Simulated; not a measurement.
## Electronic structure of CH4F2OSi2 (SMILES O=C[Si](F)(F)[SiH3]) in real space

Input file:

```
crystal:
  periodic: [false, false, false]
  atoms:
    - { symbol: O, position_ang: [1.2918, -1.7812, -0.8843] }
    - { symbol: C, position_ang: [0.767, -0.8056, -1.5322] }
    - { symbol: Si, position_ang: [-0.2528, 0.5264, -0.689] }
    - { symbol: F, position_ang: [-1.6146, 0.5959, -1.335] }
    - { symbol: F, position_ang: [0.4823, 1.9431, -0.9557] }
    - { symbol: Si, position_ang: [-0.3555, 0.1063, 1.5769] }
    - { symbol: H, position_ang: [0.9223, -0.686, -2.6146] }
    - { symbol: H, position_ang: [-1.0006, -1.1851, 1.8615] }
    - { symbol: H, position_ang: [0.987, 0.0875, 2.277] }
    - { symbol: H, position_ang: [-1.1439, 1.1476, 2.2984] }
basis:
  gaussian: { orbitals: def2-SVP }
hamiltonian:
  xc: pbe
  dispersion: d4
relax:
  f_tol: 0.015
  max_steps: 40
output:
  orbitals: {}
```

Command:

```sh
dft run input.yaml --threads 2 --pin off --max-ram 3072MiB --backend cpu --events-out ev --progress --plain --runs-dir out
```

The fields are those of the run's last geometry, not of the input's.

Computed with an electronic-structure code, RKS PBE-D4/def2-SVP.

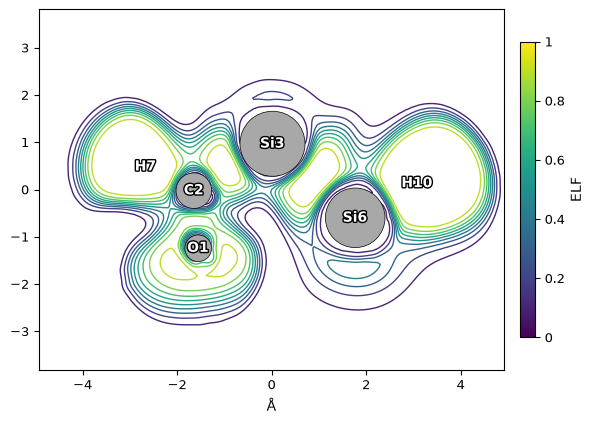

Figure 1. ELF on the plane of atoms O1, C2 and Si3. Grey discs cover the atomic cores.

Question: Interpret the plot.

Answer:
- The section cuts through O, C, Si and H sites.
- C–O (1.22 Å): the ELF peaks at about 0.85 between the atoms; a multiple bond.
- C–Si (1.94 Å): the ELF peaks at about 1 between the atoms (localised, covalent bonding).
- Si–Si (2.35 Å): the ELF peaks at about 1 between the atoms: a covalent bond.
- C–H (1.14 Å): the ELF climbs to about 1 towards the hydrogen, as it does in any bond to H; a covalent bond by its length.
- Si–H (1.50 Å): the ELF climbs to about 1 towards the hydrogen.
- The ELF also peaks beside O1, away from the bonds: lone-pair regions.

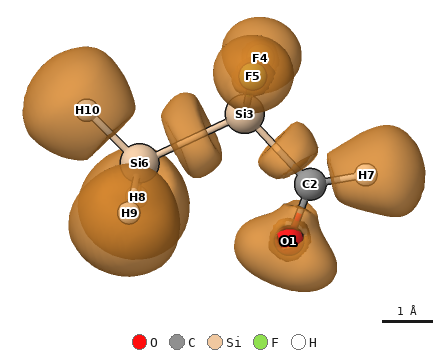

Figure 2. Isosurface of the electron localisation function at 0.75 (orange), seen across its widest extent. Only the valence region is drawn (cores and ρ < 0.01 e/Å³ removed).

Question: What do the ELF domains correspond to?

Answer: The surface consists of one region between bonded C–Si atoms (shared pairs), one region between bonded Si–Si atoms (shared pairs), four regions around hydrogen nuclei, one region on O in which the atom's valence shell and bonds are merged and two regions wrapped around F (its lone pairs, merged into a ring or cap). Profiles from the grid: Si–F (1.64 Å): the ELF peaks at about 0.85 in the valence shell of F, 0.6 Å from its nucleus, and is about 0.40 at the midpoint.

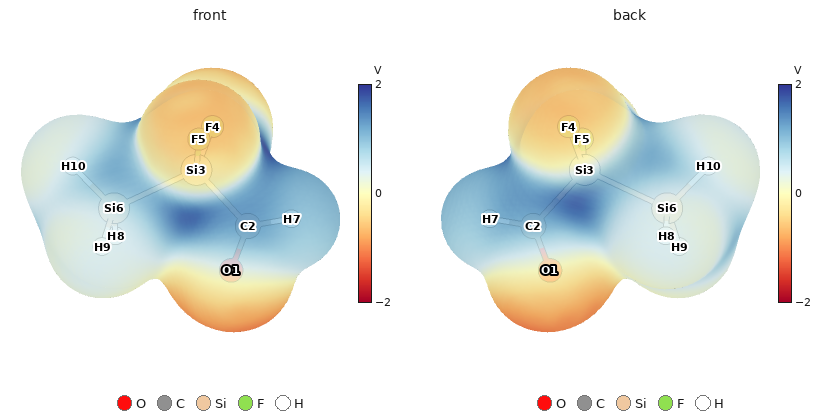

Figure 3. The molecular electrostatic potential painted on the density surface at 0.002 e/bohr³, seen from the front and from behind; red is negative and blue positive.

Question: Which sites attract a positive test charge, and which a negative one?

Answer: A positive charge is drawn to the negative regions and a negative charge to the positive ones. The most negative region (about −1.0 V, or −23 kcal/mol for a unit charge) lies over O1, the most positive (about +1.7 V, or +39 kcal/mol for a unit charge) over Si3. O1 is a likely acceptor of a hydrogen bond.

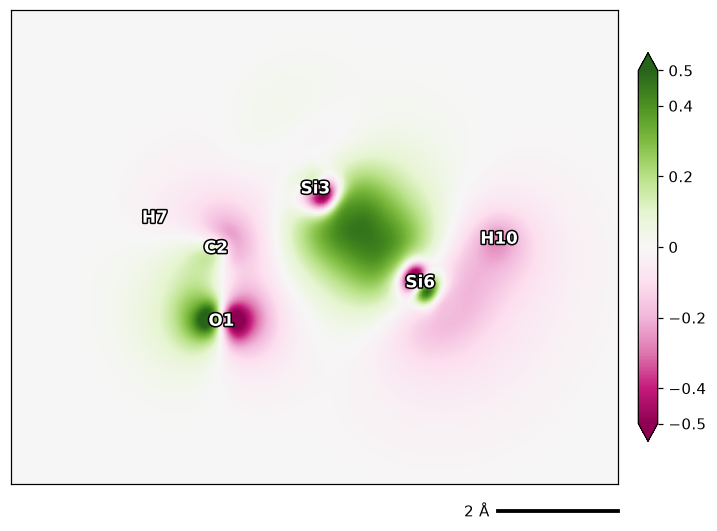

Figure 4. The HOMO−1 on the plane of atoms Si3, C2 and H7 (values in Å⁻³ᐟ²; the overall sign is arbitrary).

Question: What is the character of this orbital?

Answer: Its weight (Hirshfeld) is mainly on Si6 (about 30 %), Si3 (about 25 %), O1 (about 10 %), F4 (about 10 %) and F5 (about 10 %). Its energy is −7.90 eV.

Timing: the PBE-D4/def2-SVP relaxation behind this (10 atoms in its input) took 38 s (wall time) on 2 threads of Arm Neoverse N1, with a peak memory of 0.15 GiB. The host was shared with other jobs. The program was a development build.
